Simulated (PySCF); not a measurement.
# Frequency calculation of GeH2S

The run: frequency calculation of GeH2S. Method and program: RKS PBE0-D4/def2-TZVP, density fitting (PySCF 2.14.0).

The geometry comes from this level: PBE0-D4/def2-TZVP.

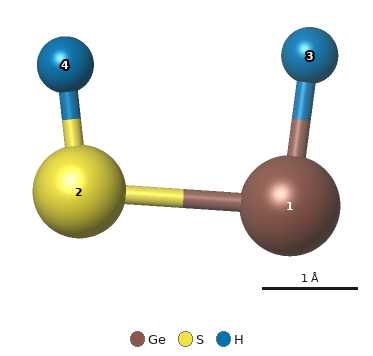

Fig. 1: The structure (ball-and-stick view, seen at a tilt; atoms are numbered from 1 in the order of the input). Sticks mark near contacts.

## Input file
```python
import json, numpy as np
from pyscf import gto, scf, dft, mp, cc
EV, BOHR = 27.211386245988, 0.529177210903
mol = gto.M(atom="""
Ge -0.800788 1.119227 -0.019756
S 1.297155 1.199444 0.716925
H -1.204675 -0.077887 0.953279
H 1.264922 0.221717 1.635827
""", basis="def2-tzvp", charge=0, spin=0, max_memory=7225, verbose=0)
def mean_field(mol, dm=None):
    mf = dft.RKS(mol, xc="pbe0").density_fit()
    mf.conv_tol = 1e-9; mf.grids.level = 4
    mf.kernel(dm0=dm)
    if not mf.converged: mf = mf.newton().run(mf.mo_coeff, mf.mo_occ)
    assert mf.converged
    return mf
def d4(mol):
    from pyscf.dispersion.dftd4 import DFTD4Dispersion
    real = gto.M(atom=[(mol.atom_pure_symbol(i), mol.atom_coord(i)) for i in range(4)], unit='B', charge=mol.charge, spin=None, basis='def2-svp', verbose=0)
    r = DFTD4Dispersion(real, xc="pbe0", atm=True).get_dispersion(grad=True); return r["energy"], r["gradient"]
def energy_and_gradient(mol, dm=None):
    mf = mean_field(mol, dm); e, g = d4(mol)
    return mf, (mf.e_tot + e) * EV, (mf.nuc_grad_method().kernel()[:4] + g) * EV / BOHR
out = {}
from pyscf.hessian import thermo
mf = mean_field(mol); n = mol.natm; h = mf.Hessian().kernel(); x0 = mol.atom_coords()
for i in range(n):
    for a in range(3):
        g = []
        for s in (1, -1):
            x = x0.copy(); x[i, a] += s * 0.005; g.append(d4(mol.set_geom_(x, unit='B', inplace=False))[1])
        h[i, :, a, :] += (g[0] - g[1]) / 0.01
for i in range(n): h[i, i] -= h[i].sum(0)  # translational sum rule: the analytic Hessian lacks the grid's response
w = thermo.harmonic_analysis(mol, h, imaginary_freq=False)['freq_wavenumber']; r = w[w > 0] * 1.239842e-4; T = [298.15, 498.15, 698.15, 898.15]
print("Vibrations: " + " ".join(f"{a:.2f}" for a in w) + f" cm⁻¹, zero-point energy {r.sum() / 2:.6f} eV")
A = [r.sum() / 2 + 8.617333e-5 * t * np.log(1 - np.exp(-r / 8.617333e-5 / t)).sum() for t in T]
out.update(energy=(mf.e_tot + d4(mol)[0]) * EV, converged=True, hessian=(h.transpose(0, 2, 1, 3).reshape(3 * n, -1) * EV / BOHR**2).round(5).tolist(), temperatures=T, free_energy=A)
out['s2'] = mf.spin_square()[0]; out['nelec'] = mol.nelec
print(f"Total energy {out['energy']:.6f} eV, <S^2> {out['s2']:.4f}")
json.dump(out, open("out.json", "w"), default=float)
```

Launched with:
```bash
OMP_NUM_THREADS=4 python run.py
```

## What the program printed
```
Vibrations: 399.06 514.58 625.94 743.66 1915.69 2718.33 cm⁻¹, zero-point energy 0.428815 eV
Total energy -67375.614433 eV, <S^2> 0.0000
```

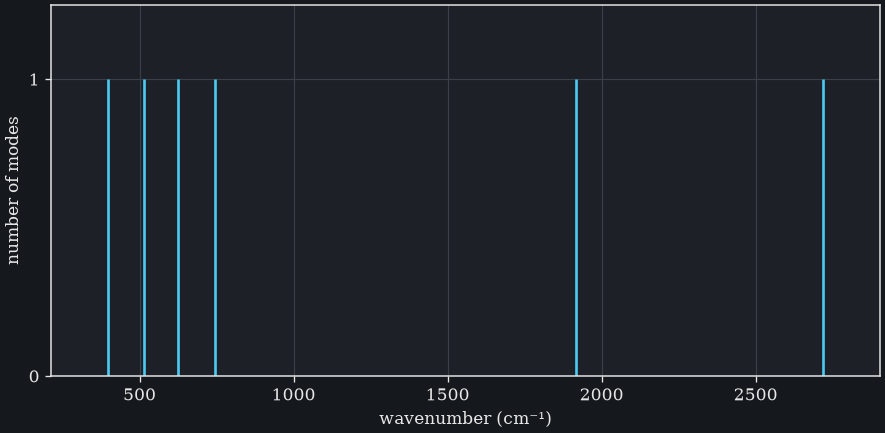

Fig. 2: Harmonic vibrational wavenumbers from the force constants; neighbouring modes closer than 11 cm⁻¹ are counted in one stick. 6 modes from 399 to 2718 cm⁻¹, none imaginary.

## Results in brief

```json
{"quantity": "outcome", "value": "converged"}
{"quantity": "total energy", "value": "−67375.6144 eV"}
{"quantity": "hardware", "value": "4 threads of Intel Xeon, 63 GiB of memory available, shared host"}
{"quantity": "wall time", "value": "29 s (CPU time 82 s)"}
{"quantity": "peak memory", "value": "1.3 GiB"}
```
